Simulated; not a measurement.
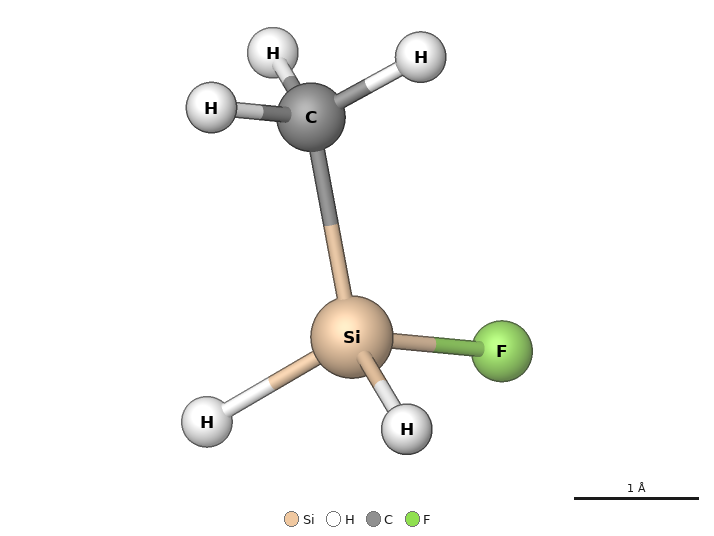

The picture shows the input geometry.

Input file:

```yaml
crystal:
  periodic: [false, false, false]
  atoms:
    - {symbol: Si, position_ang: [-1.314534, 0.929725, -0.373792]}
    - {symbol: H, position_ang: [-1.775420, -0.476685, -0.284519]}
    - {symbol: H, position_ang: [-2.371989, 1.751506, -1.020437]}
    - {symbol: C, position_ang: [0.304100, 1.097057, -1.253052]}
    - {symbol: F, position_ang: [-1.181351, 1.490742, 1.132525]}
    - {symbol: H, position_ang: [1.060511, 0.494858, -0.746731]}
    - {symbol: H, position_ang: [0.208117, 0.741098, -2.282777]}
    - {symbol: H, position_ang: [0.631106, 2.138942, -1.282818]}
basis:
  gaussian: {orbitals: def2-TZVP}
hamiltonian: {xc: pbe0, dispersion: d4}
relax: {f_tol: 0.005, max_steps: 200}
```

Command:

```sh
dft run in.yaml --threads 8 --pin off --events-out ev --progress --plain --max-ram 19148MiB
```

Output (its end):

```
824 factors; their error is unknown
mean field -11709.51694706 eV, -430.3168108088 hartree, gradient 2.5e-5 eV, S^2 0.000000; 1 other end points of the search recorded, 0 dependent functions left out
the calculation of the forces begins
reference -11709.51697369 eV, -430.3168117874 hartree; 17, 17 occupied and 112, 112 virtual orbitals, 824 factors
Total energy: -11709.60789718 eV, -430.3201531641 hartree
Atom 0 at    -1.326197     0.940597    -0.370915 Å, force     0.001659     0.000243    -0.000479 eV/Å
Atom 1 at    -1.769279    -0.474244    -0.289824 Å, force    -0.000339    -0.000355    -0.000050 eV/Å
Atom 2 at    -2.377694     1.758025    -1.027298 Å, force    -0.000216     0.000309    -0.000193 eV/Å
Atom 3 at     0.299537     1.093941    -1.247651 Å, force    -0.001500     0.000095     0.001427 eV/Å
Atom 4 at    -1.173089     1.479040     1.132545 Å, force     0.000015    -0.000283    -0.000331 eV/Å
Atom 5 at     1.071878     0.504130    -0.748980 Å, force     0.000704    -0.000162     0.000156 eV/Å
Atom 6 at     0.205912     0.731197    -2.275262 Å, force    -0.000433    -0.000336    -0.000186 eV/Å
Atom 7 at     0.629471     2.134557    -1.284216 Å, force     0.000110     0.000489    -0.000345 eV/Å
Dipole moment:     0.138139    -0.070578    -0.327607 e Å
```

Run time: the PBE0-D4/def2-TZVP relaxation behind this (8 atoms in its input) took 3.5 s (wall time) on 8 threads of Arm Neoverse V2. The host was shared, and the program was a development build.
